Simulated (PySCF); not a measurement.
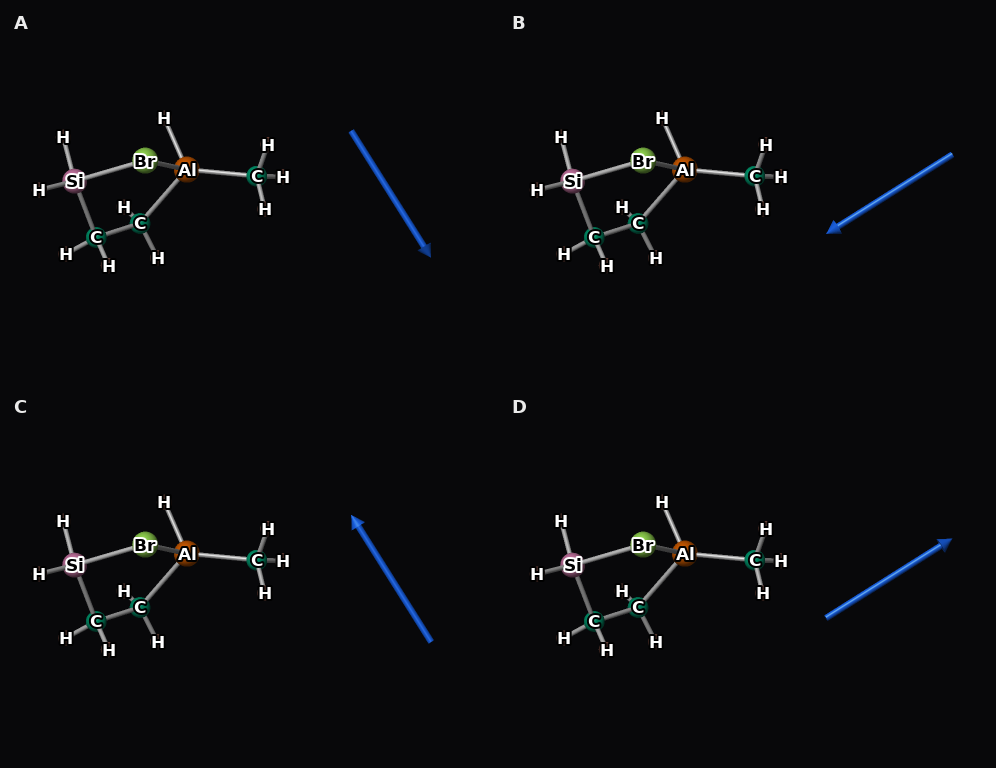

The same molecule four times, each with an arrow. The geometry was computed by an optimisation with GFN2-xTB. No frequency run is at hand to confirm it as a minimum. Properties computed with B3LYP/pcJ-1 (pcSseg-1 on Br), gas phase (PySCF 2.14.0).

Which arrow points along the dipole moment, from the negative to the positive end?

Answer. B. The dipole moment is 2.77 D.

The geometry is semi-empirical. Around Al, Br, Si such bond lengths and angles can be off by a tenth of an ångström or more and by several degrees, and values that hang on the shape move with them.

Cost: the PySCF run behind this (16 atoms in its input) needed 3 min of wall time on one thread of Arm Neoverse V1, with a peak memory of 1.2 GiB. The host was shared, so the time is rough.
